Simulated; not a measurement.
**Two runs on C$_{3}$H$_{7}$ClSi**

System: C$_{3}$H$_{7}$ClSi, SMILES CC1[SiH2]C1Cl.
Method of run 1: RKS r2SCAN-D4/def2-TZVPP.

The geometry comes from this level: PBE0-D4/def2-TZVP. Text and figures count atoms from 1; the logs count them from 0 in places.

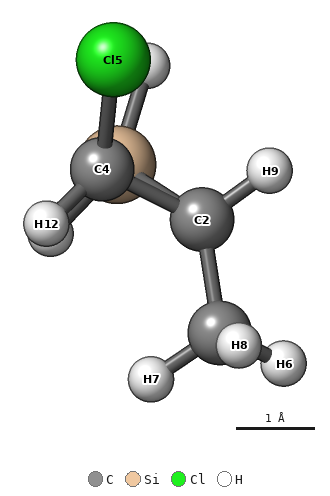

**Figure 1.** The structure as given in the input (ball-and-stick view, seen at an oblique angle; atoms are numbered from 1 in the order of the input).

## Input file, run 1
```yaml
crystal:
  periodic: [false, false, false]
  atoms:
    - {symbol: C, position_ang: [-1.422181, -0.573544, 0.422055]}
    - {symbol: C, position_ang: [-0.192742, 0.297574, 0.395250]}
    - {symbol: Si, position_ang: [1.566978, -0.283429, 0.218903]}
    - {symbol: C, position_ang: [0.446518, 0.609763, -0.960382]}
    - {symbol: Cl, position_ang: [0.647422, 2.300274, -1.413150]}
    - {symbol: H, position_ang: [-1.645022, -0.906259, 1.438140]}
    - {symbol: H, position_ang: [-1.293573, -1.467955, -0.192903]}
    - {symbol: H, position_ang: [-2.294997, -0.032613, 0.042509]}
    - {symbol: H, position_ang: [-0.262597, 1.185470, 1.021834]}
    - {symbol: H, position_ang: [2.633273, 0.477927, 0.898043]}
    - {symbol: H, position_ang: [1.862544, -1.708548, -0.045751]}
    - {symbol: H, position_ang: [0.031378, 0.046141, -1.790749]}
basis:
  gaussian: {orbitals: def2-TZVPP}
hamiltonian: {xc: r2scan, dispersion: d4}
output: {forces: true, orbitals: {seedname: orbitals}}
```

Hardware: 4 CPU threads, shared host.

## Output (run 1)
```
Functional definition: r2SCAN
  parameter k0 = 0.174
  parameter k1 = 0.065
  parameter a1 = 4.9479
  exchange = r2scan_x(k0 = k0, k1 = k1, a1 = a1)
  correlation = r2scan_c
1535 factors; their error is unknown
mean field evaluation 1: about -23608.3607 eV, gradient 7.6e1 eV
mean field evaluation 2: about -23565.4416 eV, gradient 1.4e2 eV
mean field evaluation 4: about -23622.3760 eV, gradient 1.1e1 eV
mean field evaluation 8: about -23622.6570 eV, gradient 2.8e-1 eV
mean field evaluation 16: about -23622.6066 eV, gradient 7.8e-4 eV
mean field -23622.60658145 eV, -868.1147798906 hartree, gradient 3.2e-5 eV, S^2 0.000000; 0 other end points of the search recorded, 0 dependent functions left out
the calculation of the forces begins
reference -23622.60659473 eV, -868.1147803785 hartree; 28, 28 occupied and 247, 247 virtual orbitals, 1535 factors
Total energy: -23622.67764350 eV, -868.1173913728 hartree
Atom 0 at    -1.422181    -0.573544     0.422055 Å, force    -0.107362    -0.081520     0.002696 eV/Å
Atom 1 at    -0.192742     0.297574     0.395250 Å, force    -0.013370     0.078060     0.105091 eV/Å
Atom 2 at     1.566978    -0.283429     0.218903 Å, force     0.148663    -0.069532     0.049599 eV/Å
Atom 3 at     0.446518     0.609763    -0.960382 Å, force    -0.028279    -0.204924    -0.061282 eV/Å
Atom 4 at     0.647422     2.300274    -1.413150 Å, force     0.031910     0.261565    -0.076054 eV/Å
Atom 5 at    -1.645022    -0.906259     1.438140 Å, force     0.000036     0.002458    -0.015005 eV/Å
Atom 6 at    -1.293573    -1.467955    -0.192903 Å, force     0.000376     0.015140     0.007099 eV/Å
Atom 7 at    -2.294997    -0.032613     0.042509 Å, force     0.005312    -0.006236     0.002018 eV/Å
Atom 8 at    -0.262597     1.185470     1.021834 Å, force    -0.000068    -0.006985    -0.003281 eV/Å
Atom 9 at     2.633273     0.477927     0.898043 Å, force    -0.018958    -0.001448    -0.010992 eV/Å
Atom 10 at     1.862544    -1.708548    -0.045751 Å, force    -0.010908     0.011531     0.000530 eV/Å
Atom 11 at     0.031378     0.046141    -1.790749 Å, force    -0.007352     0.001890    -0.000420 eV/Å
Dipole moment:    -0.085859    -0.377448     0.202171 e Å
```

The input of run 2 differs as follows (lines with − go, lines with + come):
```diff
-hamiltonian: {xc: r2scan, dispersion: d4}
+hamiltonian: {xc: pbe, dispersion: d4}
```

How does run 2 compare with run 1?

The total energies belong to different models, so their difference says nothing on which is more stable or more accurate. The largest force goes from 0.274 to 0.370 eV/Å. The HOMO goes from −5.95 to −5.74 eV. The LUMO goes from −0.83 to −1.07 eV. The dipole moment goes from 2.10 to 1.96 D.

## Output (run 2)
```
Functional definition: PBE
  parameter kappa = 0.804
  parameter beta = 0.06672455060314922
  exchange = pbe_x(kappa = kappa, mu = beta*pi^2/3)
  correlation = pbe_c(beta = beta)
1535 factors; their error is unknown
mean field evaluation 1: about -23594.7532 eV, gradient 8.5e1 eV
mean field evaluation 2: about -23509.3661 eV, gradient 1.9e2 eV
mean field evaluation 4: about -23611.6879 eV, gradient 1.8e1 eV
mean field evaluation 8: about -23612.5165 eV, gradient 1.2e-1 eV
mean field evaluation 16: about -23612.4694 eV, gradient 1.1e-2 eV
mean field -23612.46936136 eV, -867.7422439234 hartree, gradient 1.3e-5 eV, S^2 0.000000; 0 other end points of the search recorded, 0 dependent functions left out
the calculation of the forces begins
reference -23612.46940828 eV, -867.7422456477 hartree; 28, 28 occupied and 247, 247 virtual orbitals, 1535 factors
Total energy: -23612.75699504 eV, -867.7528142662 hartree
Atom 0 at    -1.422181    -0.573544     0.422055 Å, force     0.010080    -0.002589     0.016778 eV/Å
Atom 1 at    -0.192742     0.297574     0.395250 Å, force    -0.128803    -0.002541     0.026921 eV/Å
Atom 2 at     1.566978    -0.283429     0.218903 Å, force     0.277833    -0.155653     0.103023 eV/Å
Atom 3 at     0.446518     0.609763    -0.960382 Å, force    -0.043338    -0.006456    -0.042594 eV/Å
Atom 4 at     0.647422     2.300274    -1.413150 Å, force     0.046687     0.348386    -0.114952 eV/Å
Atom 5 at    -1.645022    -0.906259     1.438140 Å, force    -0.054824    -0.074994     0.199557 eV/Å
Atom 6 at    -1.293573    -1.467955    -0.192903 Å, force     0.015480    -0.177746    -0.117689 eV/Å
Atom 7 at    -2.294997    -0.032613     0.042509 Å, force    -0.181571     0.102635    -0.073939 eV/Å
Atom 8 at    -0.262597     1.185470     1.021834 Å, force    -0.004190     0.170578     0.136214 eV/Å
Atom 9 at     2.633273     0.477927     0.898043 Å, force     0.112844     0.092374     0.073165 eV/Å
Atom 10 at     1.862544    -1.708548    -0.045751 Å, force     0.025943    -0.162624    -0.027597 eV/Å
Atom 11 at     0.031378     0.046141    -1.790749 Å, force    -0.076140    -0.131372    -0.178886 eV/Å
Dipole moment:    -0.090554    -0.350536     0.187822 e Å
```

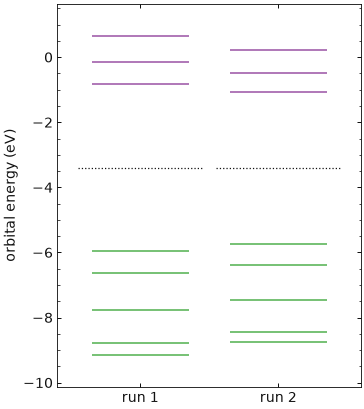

**Figure 2.** The five highest filled and three lowest empty orbital energies of the two runs; the dotted lines part filled from empty levels. The HOMO–LUMO gap is 5.12 eV in run 1 and 4.66 eV in run 2.

## The two runs side by side

```tsv
quantity	run 1	run 2
outcome	converged	converged
total energy (hartree)	−868.117391	−867.752814
HOMO (eV)	−5.95	−5.74
LUMO (eV)	−0.83	−1.07
dipole moment (D)	2.10	1.96
largest force (eV/Å)	0.274	0.370
basis functions	275	275
wall time (shared host)	7 s	3.3 s
```
